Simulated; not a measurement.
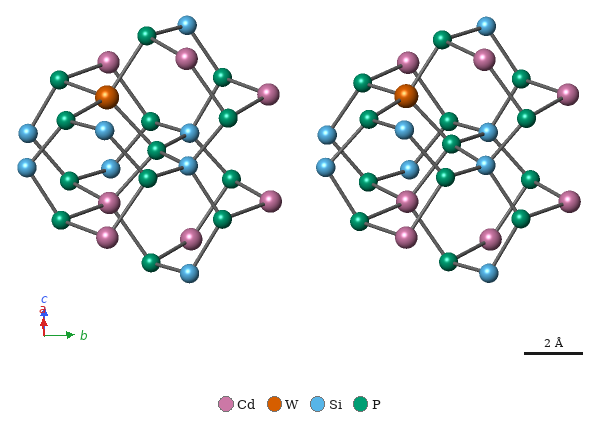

Two geometries of a defect cell of composition Cd15WSi16P32, drawn at one scale. One is the start of a relaxation, the other its converged end. The picture is a ball-and-stick view of the atoms within 5.0 Å of the atom that moves most (axes of the cell of the calculation, reduced to other axes (origin shifted)), seen from a free direction. Lengths and directions refer to the drawn axes.

Computed with DFT, PBEsol, PAW, plane waves. Settings: plane-wave cutoff 420 eV; k-point mesh 1 × 1 × 1; mesh shifted by (0.25, 0.25, 0.25); no spin polarisation; atoms relaxed in a fixed cell; force threshold 0.03 eV/Å; at most 80 steps.

Question: Which geometry has the lower energy?

Answer: The right one is the relaxed one. The atoms of the start lie slightly off their symmetric places, so part of the fall in energy undoes that. A P atom moves most: 0.27 Å along [2 −2 3]. By element the largest moves are P 0.27 Å, Cd 0.09 Å, Si 0.08 Å, W 0.04 Å. The cell stays as it was. Some distances before and after: P–W 2.569 → 2.334 Å, P–W 2.583 → 2.358 Å, P–W 2.550 → 2.336 Å, P–Si 2.220 → 2.322 Å. Bond angles that change, for instance: Cd–P–Si 108.7° → 102.1°, W–P–Si 106.7° → 113.2°, P–Si–P 109.5° → 114.7°. The energy falls by 1.624 eV per cell of the calculation in 4 geometry steps. Largest force component: 2.1 eV/Å at the start, 0.011 eV/Å at the end. The run took 7.2 s on 1 × NVIDIA GB300 Max-Q with 8 threads of Arm Neoverse-V2, peak memory 2.1 GiB.
